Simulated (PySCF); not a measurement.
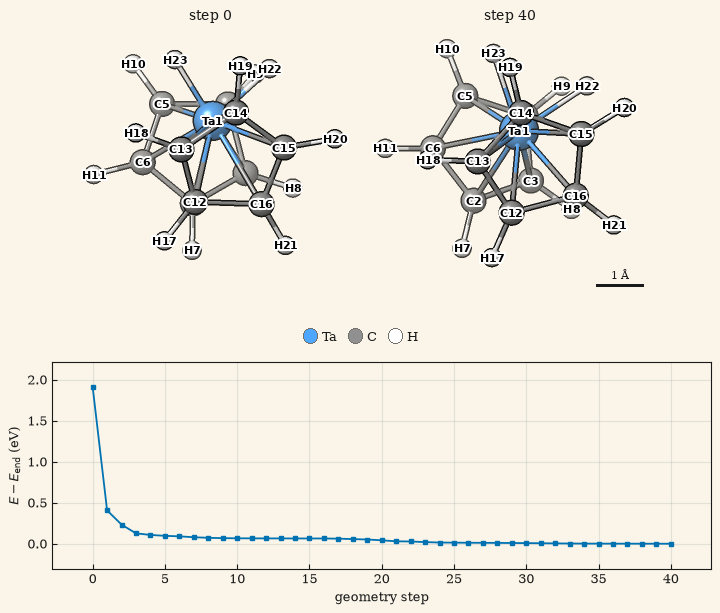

First and last geometry of a relaxation of C₁₀H₁₂Ta (multiplicity 2), with the history of the run. A ball-and-stick model, seen from a free direction.

The start comes from GFN1-xTB. Its atoms were then displaced at random by about 0.03 Å.

Theory: PBE0-D3(BJ)/def2-SVP geometry optimisation, gas phase (PySCF). 

**What do the curves and the structures tell?**

The relaxation stopped without meeting its thresholds, so the last structure isn't shown to be converged. Over 40 geometry steps the energy falls by 1.912 eV. The atom that moves furthest after the best rigid fit is an H atom (0.79 Å). By element the largest moves are H 0.79 Å, C 0.44 Å, Ta 0.27 Å. Some distances before and after: H–Ta 1.580 → 1.770 Å, C–Ta 2.284 → 2.418 Å, C–C 1.553 → 1.423 Å, H–Ta 1.663 → 1.772 Å. Among the angles between lasting bonds that change: Ta–C–H 134.2° → 120.9°, Ta–C–H 129.7° → 120.7°, C–C–H 118.0° → 125.9°.

```tsv
step	E − E(0), eV
0	0.0000
1	-1.5056
2	-1.6791
3	-1.7860
4	-1.8051
5	-1.8161
6	-1.8222
7	-1.8333
8	-1.8400
9	-1.8445
10	-1.8462
12	-1.8474
13	-1.8477
15	-1.8483
16	-1.8485
18	-1.8557
19	-1.8609
21	-1.8828
23	-1.8924
24	-1.8977
26	-1.9006
27	-1.9012
29	-1.9037
31	-1.9066
32	-1.9083
34	-1.9108
35	-1.9112
37	-1.9118
38	-1.9121
40	-1.9124
```

The PBE0-D3(BJ)/def2-SVP geometry optimisation behind this (23 atoms in its input) lasted 58 min of wall time on one thread of Intel Xeon Platinum 8259CL, with a peak memory of 1.8 GiB. The host was shared with other jobs, which can slow a run.
